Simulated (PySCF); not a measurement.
C$_{5}$H$_{7}$NSi

```yaml
atoms:
  - { symbol: N, position_ang: [3.9675, -0.5127, -0.3740] }
  - { symbol: C, position_ang: [3.0805, 0.0664, 0.0696] }
  - { symbol: C, position_ang: [2.0131, 0.7905, 0.6250] }
  - { symbol: C, position_ang: [0.7212, 0.4989, 0.3887] }
  - { symbol: C, position_ang: [0.2853, -0.5809, -0.4527] }
  - { symbol: C, position_ang: [-1.0009, -0.8729, -0.6859] }
  - { symbol: Si, position_ang: [-2.5073, 0.0273, 0.0048] }
  - { symbol: H, position_ang: [2.3011, 1.6125, 1.2670] }
  - { symbol: H, position_ang: [-0.0496, 1.1005, 0.8513] }
  - { symbol: H, position_ang: [1.0773, -1.1691, -0.9053] }
  - { symbol: H, position_ang: [-1.1999, -1.7136, -1.3390] }
  - { symbol: H, position_ang: [-2.4888, 1.4299, -0.4217] }
  - { symbol: H, position_ang: [-2.5007, -0.0395, 1.4693] }
  - { symbol: H, position_ang: [-3.6994, -0.6380, -0.5191] }
```

Geometry: GFN2-xTB.

Method: PySCF, PBE0/pcSseg-1, SCF density, gas phase, non-relativistic.

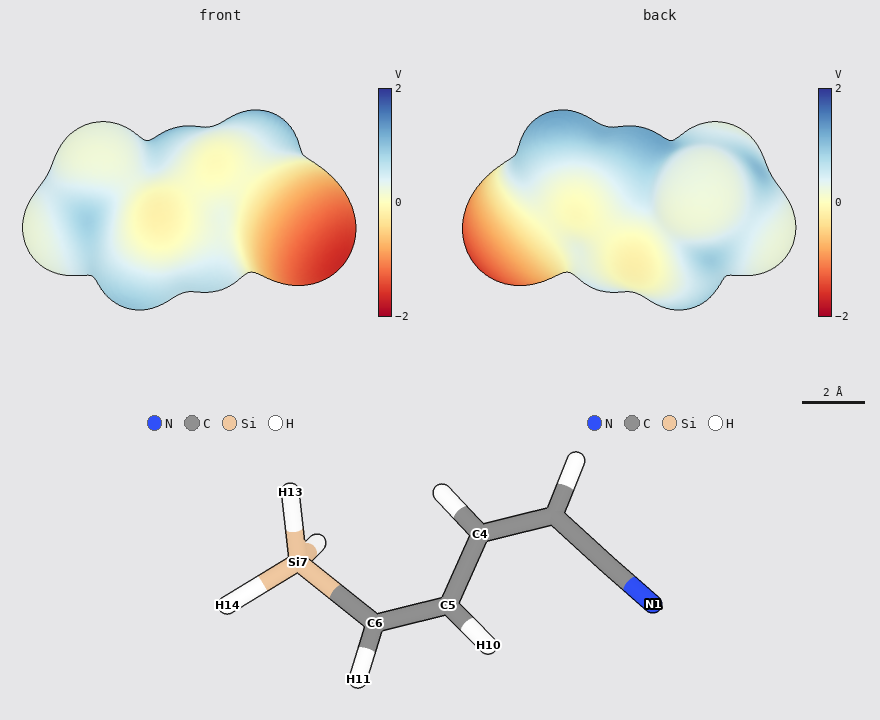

Figure 1. The molecular electrostatic potential painted on the density surface at 0.001 e/bohr³, seen from the front and from behind; red is negative and blue positive. The bare structure is drawn below in the same view.

Which sites attract a positive test charge, and which a negative one?

A positive charge is drawn to the negative regions and a negative charge to the positive ones. The most negative region (about −1.6 V) lies over N1, the most positive (about +1.2 V) over H8 and H9. N1 is a likely acceptor of a hydrogen bond.

How polar is the molecule by this calculation?

Its dipole moment is 3.78 D.

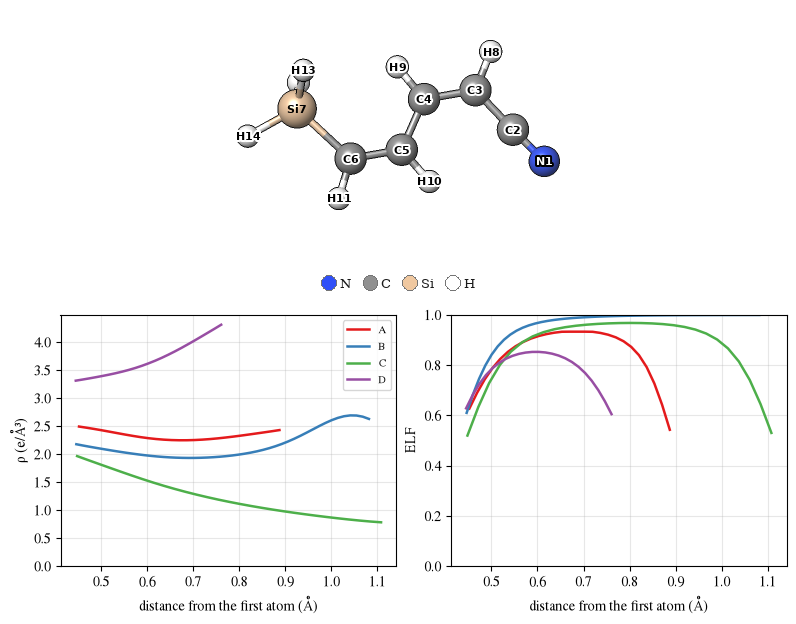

Figure 2. Total electron density and ELF along straight lines between neighbouring atoms. The curves leave out the atomic cores. The structure is drawn too.

Which curve belongs to which contact (C–C, C–H, C–N and C–Si)? The first atom named is at distance zero.

Curve A: C–C (1.34 Å): the density is about 2.2 e/Å³ at the midpoint; the ELF peaks at about 0.95 between the atoms (a short, multiple covalent bond). Curve B: C–H (1.08 Å): ρ is about 2 e/Å³ halfway; the ELF climbs to about 1 towards the hydrogen, as it does in any bond to H (an ordinary covalent bond to hydrogen). Curve C: C–Si (1.89 Å): ρ is about 0.93 e/Å³ halfway; the ELF peaks at about 0.95 between the atoms (a covalent bond). Curve D: C–N (1.15 Å): ρ at the midpoint is about 3.5 e/Å³; the ELF peaks at about 0.85 between the atoms (a multiple bond).

The PBE0/pcSseg-1 NMR shielding run behind this (14 atoms in its input) took 20 s on one thread of Arm Neoverse V2, with a peak memory of 0.74 GiB. The host was shared with other jobs, which can slow a run.
